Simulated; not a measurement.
# Infrared spectrum of LiLaO₂ from first principles

LiLaO₂ (space group P4̄m2, No. 115), with a = 3.986 Å and c = 3.518 Å. Zone-centre modes computed with PBE by linear response (a plane-wave cutoff of 420 eV and 6 × 6 × 6 k-points). Each line is drawn with a width of 6 cm⁻¹, chosen for the plot; the lines are those of transverse modes, and the longitudinal ones of polar modes lie higher.

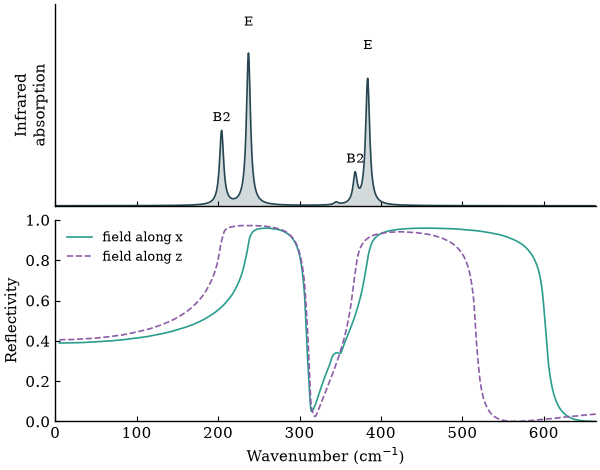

The primitive cell has four atoms, so there are 9 optical modes at the zone centre; they fall on six frequencies. In the infrared spectrum the E mode at 237.3 cm⁻¹ is the strongest. With the field along x more than 80 % of the light is reflected from about 235 to 300 cm⁻¹ and from about 385 to 590 cm⁻¹: reststrahlen bands. The reflectivity treats each mode as an oscillator whose damping is assumed to be 2 % of its frequency.

| frequency (cm⁻¹) | modes | symmetry | infrared (strongest = 100) |
| --- | --- | --- | --- |
| 204.3 | 1 | B2 | 49 |
| 237.3 | 2 | E | 100 |
| 297.5 | 1 | A1 | 0 |
| 345.0 | 2 | E | 1.7 |
| 368.3 | 1 | B2 | 19 |
| 383.7 | 2 | E | 83 |

The structure was drawn up for calculations; no measured crystal of this kind stands behind it.

The run (DFPT phonons, PBE, LiLaO2, 4 atoms, k-mesh 6×6×6, cutoff 420 eV) took 25 s on 4 threads of Intel Xeon Platinum 8559C (Emerald Rapids), shared host.
